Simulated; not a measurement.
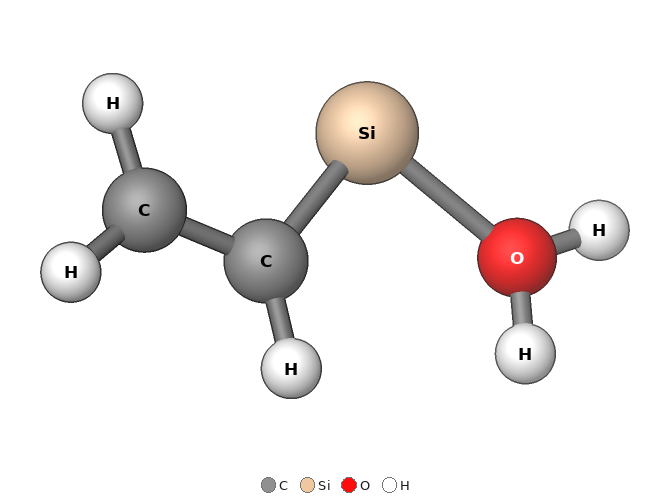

The species has charge +1 and is a spin singlet. Computed geometry: PBE-D4/def2-SVP optimisation. No frequency run is at hand to confirm it as a minimum. Method: RKS PBE-D4/def2-SVP.

**What is the dispersion correction?**

−14.1 kJ/mol.

The run behind this (9 atoms in its input) took 35 s (wall time) on 2 threads of Arm Neoverse V2. The host was shared, so the time is rough. The program was a development build.
